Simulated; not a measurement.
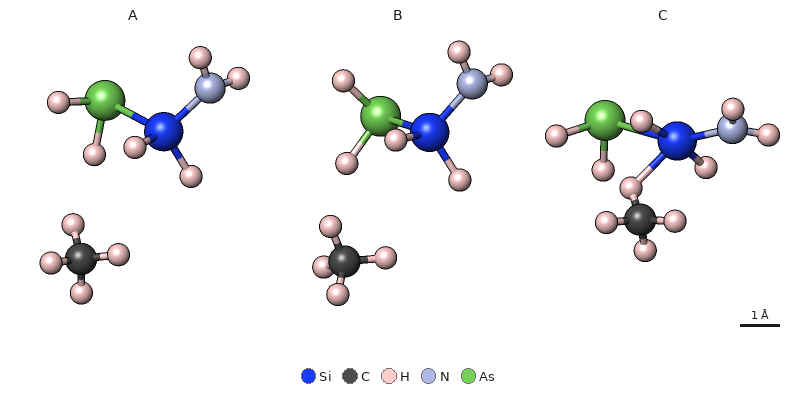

3 geometries from one relaxation of CH$_{10}$AsNSi (started from a transition state, displaced along its imaginary mode), in shuffled order. A ball-and-stick model, seen at a tilt.

These are results of RKS PBE0-D4/def2-TZVP, not measurements. Settings: force threshold 0.005 eV/Å; at most 200 steps.

Order the frames from highest to lowest energy.

Answer. C, A, B. They are steps 0, 14, 88, at +58.4 kcal/mol, +0.82 kcal/mol relative to the last. The atom that moves furthest after the best rigid fit is an H atom (1.97 Å). Largest moves by element: H 1.97 Å, C 1.35 Å, N 1.21 Å, As 1.07 Å, Si 0.53 Å. Near-neighbour distances that change, for instance: H–Si 1.724 → 3.597 Å, C–Si 2.282 → 4.010 Å, As–Si 2.562 → 2.377 Å, C–H 1.134 → 1.090 Å. Bonds break, among them: H–Si (1.72 → 3.60 Å). Bond angles that change, for instance: H–Si–H 170.4° → 110.3°, N–Si–As 155.2° → 114.2°, H–Si–As 87.9° → 111.3°. The energy falls by 58.4 kcal/mol in 73 accepted moves (88 points after the start). Largest force component: 3.9 eV/Å at the start, 0.0027 eV/Å at the end. The line search rejected the trial steps at points 13, 28, 30, 32, 45, 46, 49, 50 and more of the run, counted from 0. The forces were under the threshold at step 54 (counted from 0), but the run went on from there. Cost: 3.7 min on 8 threads of Arm Neoverse V1, with other jobs on the host.
